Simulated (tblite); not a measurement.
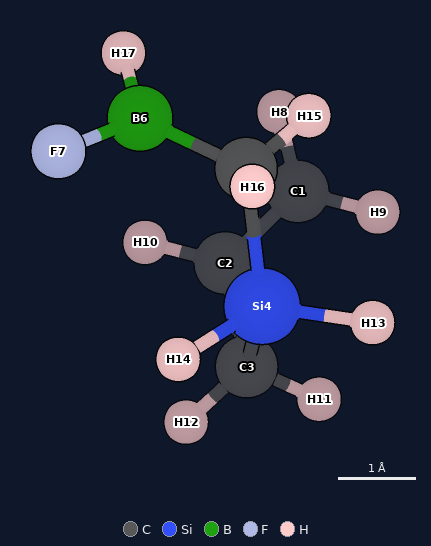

The input geometry (ball-and-stick view, seen at an oblique angle; atoms are numbered from 1 in the order of the input). Bond lengths as drawn: B–C 1.56 Å, B–F 1.32 Å, B–H 1.18 Å, C–C 1.33 to 1.47 Å, C–H 1.07 to 1.09 Å, C–Si 1.98 to 2.00 Å and H–Si 1.46 to 1.47 Å.

Saddle-point search, with input and output: C₄H₁₀BFSi

- system: C₄H₁₀BFSi
- method: GFN2-xTB saddle search (eigenvector following) and harmonic vibrations, gas phase (tblite 0.8.0)

The run did not end well.

Input
```
{"job": {"xc": "GFN2-xTB", "basis": "xTB", "kind": "saddle"}, "charge": 0, "multiplicity": 1}
C     -1.715939     0.464821     0.735990
C     -1.190301    -0.743075     0.901689
C     -1.105311    -1.698175    -0.218544
Si     0.253094    -0.518231    -1.090050
C      1.196591     1.151896    -0.617805
B      1.917805     1.089674     0.759507
F      3.053810     0.415671     0.854484
H     -1.531750     1.253855     1.435732
H     -2.358075     0.674009    -0.102724
H     -0.563866    -0.959249     1.755181
H     -2.012110    -1.756289    -0.821138
H     -0.861398    -2.714684     0.102545
H     -0.528796    -0.063581    -2.245013
H      1.384931    -1.436154    -1.097792
H      0.581083     2.049200    -0.697756
H      1.938428     1.215280    -1.419266
H      1.541803     1.575031     1.764959
```

The first line tells a small driver script what to run in tblite; the rest is the geometry in Å.

Command:
```bash
OMP_NUM_THREADS=1 python <driver script> task.json out
```

Log
```
step      E/eV     max force
  0    -580.41791   0.5225
  1    -580.51757   0.3735
  2    -580.57733   0.3589
  3    -580.62976   0.3557
  4    -580.67651   0.3448
  5    -580.71489   0.3556
  6    -580.77723   0.3352
  7    -580.82587   0.3322
  8    -580.86776   0.3378
  9    -580.90398   0.3358
 10    -580.93162   0.3782
 11    -581.00457   0.3020
 12    -581.07455   0.2609
 13    -581.14179   0.2868
 14    -581.17805   0.3434
 15    -581.19706   0.3061
 16    -581.19302   0.1943
 17    -581.17918   0.2749
 18    -581.16181   0.2856
 19    -581.12907   0.1842
 20    -581.12156   0.4918
 21    -581.12200   0.1906
 22    -581.11316   0.1965
 23    -581.10692   0.1981
 24    -581.10132   0.2034
 25    -581.09627   0.2076
 26    -581.08919   0.2100
 27    -581.08141   0.2136
 28    -581.07290   0.2165
 29    -581.06335   0.2212
 30    -581.05299   0.2269
 31    -581.04558   0.2391
 32    -581.03424   0.2543
 33    -581.02200   0.2672
 34    -581.00995   0.2796
 35    -580.99739   0.2897
 36    -580.99539   0.3053
 37    -580.98995   0.3207
 38    -580.97996   0.3392
 39    -580.96463   0.3580
 40    -580.94835   0.3715
 41    -580.93806   0.3838
 42    -580.91835   0.3999
 43    -580.89145   0.4168
 44    -580.87984   0.4280
 45    -580.86150   0.4427
 46    -580.85997   0.4396
 47    -580.84961   0.4429
 48    -580.83573   0.4499
 49    -580.85213   0.4343
 50    -580.90606   0.4095
 51    -580.95019   0.3809
 52    -580.97366   0.3576
 53    -580.97161   0.3384
 54    -580.92364   0.4230
 55    -580.92760   0.4062
 56    -581.00285   0.3209
 57    -581.06726   0.2767
 58    -581.11282   0.2370
 59    -581.11702   0.2246
 60    -581.10104   0.2641
 61    -581.10990   0.2110
 62    -581.08456   0.2980
 63    -581.05764   0.2915
 64    -581.02695   0.3853
 65    -581.01066   0.4559
 66    -581.09257   0.2546
 67    -581.15402   0.2037
 68    -581.20435   0.1704
 69    -581.24711   0.2315
 70    -581.27030   0.2756
lowest wavenumbers (cm-1): -58.5 47.1 63.6 96.0 146.3 227.4
```

Trajectory as extended XYZ (Å, eV, eV/Å), 12 frames, from step=0 to step=70
```
17
Properties=species:S:1:pos:R:3:forces:R:3 step=0 energy=-580.41791
C    -1.7159    0.4648    0.7360   -0.2900   0.0360   0.3310
C    -1.1903   -0.7431    0.9017   -0.0070   0.2900   0.0340
C    -1.1053   -1.6982   -0.2185    0.3730   0.2770  -0.2390
Si    0.2531   -0.5182   -1.0900   -0.0130  -0.4410  -0.0750
C     1.1966    1.1519   -0.6178   -0.0850  -0.1720   0.0240
B     1.9178    1.0897    0.7595   -0.0380  -0.0930   0.0090
F     3.0538    0.4157    0.8545    0.0040  -0.0320   0.0050
H    -1.5317    1.2539    1.4357   -0.2840   0.1200   0.2250
H    -2.3581    0.6740   -0.1027    0.0560   0.0970   0.0090
H    -0.5639   -0.9592    1.7552   -0.0510   0.0290   0.0930
H    -2.0121   -1.7563   -0.8211    0.0380   0.1520   0.1190
H    -0.8614   -2.7147    0.1025    0.2360   0.3040  -0.1400
H    -0.5288   -0.0636   -2.2450    0.1100  -0.0570  -0.1040
H     1.3849   -1.4362   -1.0978    0.2370  -0.1580  -0.2880
H     0.5811    2.0492   -0.6978   -0.2290  -0.3000  -0.0070
H     1.9384    1.2153   -1.4193   -0.0180  -0.0380   0.0600
H     1.5418    1.5750    1.7650   -0.0370  -0.0160  -0.0560
17
Properties=species:S:1:pos:R:3:forces:R:3 step=6 energy=-580.77723
C    -1.8384    0.4747    0.8592   -0.0360  -0.0630   0.1210
C    -1.1576   -0.6611    0.8494   -0.0780   0.1790   0.0890
C    -1.1259   -1.5703   -0.3177    0.1040   0.1440   0.0340
Si    0.3870   -0.6817   -1.1464    0.0340  -0.0490  -0.1390
C     1.1105    1.0195   -0.5491    0.0280   0.0050   0.0000
B     1.9697    1.1069    0.7566   -0.0830  -0.0460  -0.0280
F     3.1165    0.4473    0.8102   -0.0560  -0.0350  -0.0270
H    -1.6379    1.2446    1.5802   -0.2490  -0.0180   0.2080
H    -2.5966    0.6716    0.1171    0.0780   0.0630   0.0370
H    -0.3826   -0.8538    1.5807   -0.1580   0.0460   0.1720
H    -2.0404   -1.5108   -0.9106    0.1380   0.0980   0.0520
H    -0.9690   -2.6172   -0.0549    0.1210   0.1680   0.0320
H    -0.1866   -0.2718   -2.4384    0.2220  -0.1840  -0.1710
H     1.4950   -1.6126   -0.9195    0.0680  -0.0730  -0.2980
H     0.3261    1.7772   -0.5530   -0.0230  -0.1310  -0.0100
H     1.7932    1.2664   -1.3695   -0.0330   0.0220   0.0180
H     1.7371    1.7712    1.7058   -0.0760  -0.1240  -0.0900
17
Properties=species:S:1:pos:R:3:forces:R:3 step=12 energy=-581.07455
C    -1.8835    0.5124    1.0184    0.0110  -0.0950   0.0480
C    -1.0805   -0.5237    0.8379   -0.0870   0.1720   0.0970
C    -1.0886   -1.4008   -0.3580    0.0880   0.0760   0.0230
Si    0.5093   -0.7896   -1.2491    0.0010  -0.0030  -0.0800
C     1.0675    0.9316   -0.5853    0.0290   0.0160  -0.0380
B     1.8745    1.0469    0.7508   -0.0290  -0.0090   0.0050
F     3.0903    0.5280    0.8202   -0.0800  -0.0370  -0.0340
H    -1.6858    1.2440    1.7830   -0.2000  -0.0920   0.1400
H    -2.7587    0.6678    0.4041    0.1410   0.0490  -0.0040
H    -0.2077   -0.6533    1.4702   -0.1940  -0.0160   0.1520
H    -1.9981   -1.2661   -0.9447    0.1020   0.0670   0.0230
H    -1.0189   -2.4590   -0.1022    0.0630   0.0910   0.0380
H     0.2025   -0.5857   -2.6744    0.0830  -0.1110   0.0180
H     1.5443   -1.7896   -0.9718    0.0690   0.0130  -0.1250
H     0.1847    1.5679   -0.5436   -0.0050   0.0100  -0.0830
H     1.7182    1.3241   -1.3678    0.0230   0.0240  -0.0670
H     1.5305    1.6451    1.7123   -0.0160  -0.1570  -0.1130
17
Properties=species:S:1:pos:R:3:forces:R:3 step=19 energy=-581.12907
C    -1.8478    0.5006    1.2045    0.0140  -0.0720   0.0020
C    -1.0173   -0.4637    0.8469   -0.0970   0.0230   0.0670
C    -1.0618   -1.2327   -0.4295   -0.0220  -0.0170   0.0380
Si    0.6233   -0.9104   -1.2954   -0.0180   0.0290   0.0100
C     1.0780    0.8493   -0.6669    0.0340   0.0670  -0.0200
B     1.7534    1.0832    0.7249    0.0060  -0.0760  -0.1100
F     3.0427    0.8386    0.8928   -0.0050  -0.0920  -0.0980
H    -1.6747    1.0875    2.0923   -0.1130  -0.0940   0.0120
H    -2.7310    0.7431    0.6337    0.0810   0.0190  -0.0380
H    -0.1459   -0.6679    1.4589   -0.1290  -0.0830   0.1020
H    -1.9067   -0.9087   -1.0432    0.0850  -0.0260   0.0870
H    -1.1980   -2.2990   -0.2297    0.0500   0.0920  -0.0070
H     0.4731   -0.8343   -2.7585   -0.0270  -0.0280   0.0490
H     1.5570   -2.0030   -0.9823    0.0280   0.1510   0.0580
H     0.1218    1.3741   -0.6810    0.0690   0.1370  -0.1010
H     1.7170    1.2928   -1.4277    0.0800   0.0030  -0.0780
H     1.2169    1.5504    1.6601   -0.0360  -0.0320   0.0280
17
Properties=species:S:1:pos:R:3:forces:R:3 step=25 energy=-581.09627
C    -1.8104    0.4982    1.2081   -0.0400  -0.0170   0.0250
C    -1.0045   -0.4772    0.8320   -0.0350  -0.0260   0.0660
C    -1.0735   -1.2358   -0.4478    0.0200   0.0140   0.0390
Si    0.6217   -0.9153   -1.2920   -0.0020   0.0500   0.0160
C     1.0534    0.8497   -0.6606    0.0280   0.0720  -0.0690
B     1.7259    1.0925    0.7299    0.0490  -0.0240  -0.0320
F     3.0093    0.8165    0.9058   -0.0760  -0.0760  -0.0710
H    -1.5979    1.0870    2.0844   -0.1410  -0.0770   0.0720
H    -2.7064    0.7496    0.6644    0.0430   0.0400  -0.0710
H    -0.1197   -0.6860    1.4218   -0.1110  -0.1030   0.1420
H    -1.9135   -0.8950   -1.0541    0.0220   0.0080   0.0410
H    -1.2220   -2.2997   -0.2601    0.0500   0.0090   0.0090
H     0.5251   -0.8511   -2.7578   -0.0540  -0.0320   0.0210
H     1.5333   -2.0096   -0.9322    0.0740   0.1320   0.0510
H     0.0937    1.3675   -0.6739    0.0620   0.1350  -0.1220
H     1.6897    1.3031   -1.4187    0.0790  -0.0040  -0.0710
H     1.1959    1.6054    1.6510    0.0340  -0.1000  -0.0490
17
Properties=species:S:1:pos:R:3:forces:R:3 step=31 energy=-581.04558
C    -1.7029    0.5336    1.1838   -0.0510  -0.0380   0.0330
C    -0.9657   -0.5022    0.8259   -0.0470  -0.0150   0.0760
C    -1.0700   -1.2620   -0.4496    0.0190   0.0190   0.0410
Si    0.6188   -0.9075   -1.3003   -0.0030   0.0510   0.0160
C     0.9854    0.8684   -0.6610    0.0400   0.0690  -0.0730
B     1.6374    1.0802    0.7464    0.0260  -0.0120  -0.0600
F     2.8825    0.6950    0.9709   -0.0060  -0.0780  -0.0800
H    -1.4348    1.1373    2.0342   -0.1880  -0.1030   0.1060
H    -2.5873    0.8285    0.6438    0.0320   0.0290  -0.0800
H    -0.0856   -0.7456    1.4105   -0.1260  -0.1110   0.1620
H    -1.9226   -0.9241   -1.0390    0.0290   0.0190   0.0420
H    -1.2017   -2.3284   -0.2651    0.0450   0.0170   0.0070
H     0.5678   -0.8545   -2.7679   -0.0890  -0.0380   0.0190
H     1.5319   -1.9887   -0.9056    0.0940   0.1440   0.0370
H     0.0121    1.3607   -0.6693    0.0860   0.1450  -0.1400
H     1.6106    1.3631   -1.4019    0.1110  -0.0290  -0.0720
H     1.1241    1.6463    1.6441    0.0300  -0.0680  -0.0340
17
Properties=species:S:1:pos:R:3:forces:R:3 step=38 energy=-580.97996
C    -1.7231    0.5730    1.0814   -0.0630  -0.0340   0.0550
C    -1.0178   -0.5082    0.7981   -0.0350   0.0000   0.0860
C    -1.1027   -1.3250   -0.4400    0.0450   0.0390   0.0380
Si    0.5798   -0.8620   -1.2692    0.0220   0.0200   0.0110
C     0.9582    0.9062   -0.6027    0.0470   0.0500  -0.0690
B     1.7229    1.0357    0.7564    0.0300  -0.0130  -0.0570
F     3.0079    0.7266    0.8211   -0.0290  -0.0510  -0.0710
H    -1.4086    1.2423    1.8649   -0.2590  -0.1290   0.1770
H    -2.6141    0.8453    0.5408    0.0470   0.0330  -0.1070
H    -0.1319   -0.7187    1.3861   -0.1430  -0.1090   0.2120
H    -1.9878   -1.0859   -1.0290    0.0830   0.0800   0.0270
H    -1.1327   -2.3927   -0.2190    0.0220   0.0540   0.0040
H     0.5799   -0.7915   -2.7351   -0.1170  -0.0570   0.0090
H     1.4982   -1.9216   -0.8301    0.1300   0.1220  -0.0200
H    -0.0132    1.3929   -0.5124    0.0830   0.1050  -0.1460
H     1.5211    1.4318   -1.3715    0.1170  -0.0420  -0.0780
H     1.2638    1.4518    1.7604    0.0180  -0.0700  -0.0680
17
Properties=species:S:1:pos:R:3:forces:R:3 step=44 energy=-580.87984
C    -1.7821    0.5778    1.0131   -0.0800  -0.0210   0.0720
C    -1.0681   -0.5054    0.7596   -0.0170   0.0010   0.1060
C    -1.1328   -1.3700   -0.4447    0.0710   0.0650   0.0490
Si    0.5500   -0.8255   -1.2391    0.0490   0.0040   0.0030
C     0.9578    0.9326   -0.5491    0.0460   0.0350  -0.0770
B     1.8181    1.0101    0.7572   -0.0090  -0.0160  -0.0810
F     3.1002    0.6908    0.7122    0.0100  -0.0510  -0.0610
H    -1.4288    1.2938    1.7373   -0.3210  -0.1290   0.2520
H    -2.7073    0.8061    0.5110    0.0750   0.0390  -0.1440
H    -0.1552   -0.6581    1.3250   -0.1640  -0.1100   0.2740
H    -2.0340   -1.2103   -1.0366    0.1340   0.1410   0.0230
H    -1.0910   -2.4309   -0.1915    0.0140   0.0840   0.0070
H     0.5751   -0.7509   -2.7023   -0.1060  -0.0640  -0.0090
H     1.4747   -1.8537   -0.7452    0.1550   0.0700  -0.0820
H     0.0028    1.4300   -0.3827    0.0680   0.0690  -0.1630
H     1.4780    1.4772   -1.3346    0.1080  -0.0460  -0.1020
H     1.4425    1.3863    1.8103   -0.0340  -0.0720  -0.0680
17
Properties=species:S:1:pos:R:3:forces:R:3 step=50 energy=-580.90606
C    -1.9243    0.5771    0.9533   -0.0030  -0.0700   0.0560
C    -1.1444   -0.4711    0.7457   -0.0300   0.0810   0.1130
C    -1.1349   -1.4017   -0.4107    0.0810   0.1300   0.0770
Si    0.5187   -0.7800   -1.2138    0.0710  -0.0260  -0.0420
C     1.0326    0.9555   -0.5228    0.0400  -0.0510  -0.0310
B     1.9497    0.9550    0.7444    0.0670  -0.0270  -0.0340
F     3.2525    0.7590    0.5955   -0.1410  -0.0280  -0.0110
H    -1.6153    1.3327    1.6575   -0.3120  -0.1170   0.2380
H    -2.8624    0.7359    0.4489    0.0970   0.0270  -0.1780
H    -0.2347   -0.5515    1.3299   -0.1530  -0.0700   0.2640
H    -2.0404   -1.3555   -1.0163    0.1500   0.1970   0.0180
H    -1.0087   -2.4393   -0.0951   -0.0040   0.0940   0.0120
H     0.4544   -0.6607   -2.6740   -0.0520  -0.0800   0.0140
H     1.4797   -1.7866   -0.7509    0.1650  -0.0020  -0.1450
H     0.1209    1.5114   -0.3197   -0.0520   0.0150  -0.1000
H     1.5560    1.4654   -1.3282    0.0720  -0.0140  -0.1130
H     1.6006    1.1544    1.8561    0.0050  -0.0610  -0.1390
17
Properties=species:S:1:pos:R:3:forces:R:3 step=57 energy=-581.06726
C    -2.2280    0.5538    0.9433    0.0470  -0.0960   0.0140
C    -1.2213   -0.2788    0.7280   -0.0720   0.0970   0.1370
C    -1.0267   -1.3094   -0.3309   -0.0010   0.0680   0.0730
Si    0.5862   -0.7734   -1.2495    0.0030   0.0200   0.0080
C     1.1304    0.9191   -0.4999    0.0650   0.0150  -0.0320
B     2.1021    0.8239    0.7172   -0.0220  -0.0090  -0.0700
F     3.3615    0.4798    0.5075    0.0230  -0.0260  -0.0400
H    -2.1018    1.3462    1.6680   -0.2180  -0.1620   0.0530
H    -3.1910    0.5030    0.4565    0.2060  -0.0130  -0.1530
H    -0.3232   -0.1427    1.3208   -0.1550  -0.0770   0.1830
H    -1.8980   -1.4260   -0.9788    0.0950   0.1490   0.0770
H    -0.8439   -2.2810    0.1376   -0.0370   0.0730  -0.0240
H     0.4051   -0.5594   -2.6905   -0.0980  -0.0500   0.0010
H     1.5751   -1.8342   -1.0300    0.0830   0.0230  -0.0310
H     0.2226    1.4597   -0.2382    0.0350   0.0590  -0.0920
H     1.6187    1.4683   -1.3021    0.0840  -0.0300  -0.0850
H     1.8324    1.0512    1.8410   -0.0390  -0.0400  -0.0190
17
Properties=species:S:1:pos:R:3:forces:R:3 step=63 energy=-581.05764
C    -2.4048    0.5325    0.8369    0.0130  -0.0850  -0.0090
C    -1.2730   -0.1383    0.7058   -0.0220  -0.0650   0.0920
C    -0.9136   -1.2775   -0.1896   -0.0600  -0.0550   0.0740
Si    0.5596   -0.7117   -1.3037   -0.0070   0.0020   0.0260
C     1.2077    0.8934   -0.4545    0.0750   0.0180  -0.0720
B     2.1958    0.6777    0.7296    0.0700  -0.0210  -0.0470
F     3.4106    0.2166    0.4695   -0.0550   0.0190   0.0110
H    -2.4185    1.4083    1.4672   -0.1890  -0.1070   0.0750
H    -3.3395    0.2648    0.3712    0.1310   0.0000  -0.1780
H    -0.4236    0.2078    1.2814   -0.1090  -0.1200   0.1830
H    -1.7672   -1.6601   -0.7614    0.1580   0.2050   0.1340
H    -0.5460   -2.1038    0.4373   -0.1200   0.1480  -0.1350
H     0.2295   -0.2934   -2.6787   -0.1660  -0.0870   0.0960
H     1.4862   -1.8518   -1.4032    0.0480   0.1490   0.0520
H     0.3228    1.4469   -0.1454    0.1020   0.1340  -0.1240
H     1.6930    1.4807   -1.2301    0.1510  -0.0580  -0.1050
H     1.9810    0.9080    1.8676   -0.0190  -0.0760  -0.0740
17
Properties=species:S:1:pos:R:3:forces:R:3 step=70 energy=-581.27030
C    -2.6535    0.4038    0.8314    0.0550   0.0230   0.0390
C    -1.4011   -0.0174    0.7408   -0.2210   0.1020   0.0830
C    -0.9033   -1.1350   -0.1102   -0.0090  -0.0360   0.0340
Si    0.5604   -0.6308   -1.2425    0.0080   0.0580  -0.0320
C     1.4108    0.9291   -0.5058   -0.0010   0.1340  -0.1190
B     2.3853    0.5626    0.6463   -0.0980   0.0560  -0.1240
F     3.6130    0.1782    0.3538    0.1500  -0.0590  -0.0860
H    -2.9251    1.2254    1.4862    0.0400  -0.2100  -0.1740
H    -3.4642   -0.0514    0.2769    0.1590   0.0690   0.0290
H    -0.6374    0.4663    1.3371   -0.0340  -0.0380   0.0520
H    -1.7212   -1.5573   -0.6967    0.0340   0.0250   0.0340
H    -0.5454   -1.9264    0.5562   -0.0220   0.0140  -0.0230
H     0.0979   -0.2680   -2.5934   -0.0370  -0.0110   0.0670
H     1.4888   -1.7656   -1.3461   -0.0080   0.0270  -0.0130
H     0.6143    1.6072   -0.1899    0.1530  -0.0510  -0.0850
H     1.9508    1.4051   -1.3292   -0.0730  -0.0920   0.0870
H     2.1299    0.5741    1.7851   -0.0990  -0.0120   0.2300
```

What the run reported

- outcome: not converged
- total energy: −581.2703 eV
- point group: C1
- hardware: 1 CPU thread, shared host
- wall time: 12 s
- peak memory: 0.2 GiB

Diagnosis

The run did not converge. At least one of its steps failed, so the values that rest on that step are not results.

Hardware: one thread of Arm Neoverse V1. The machine was shared with other jobs.
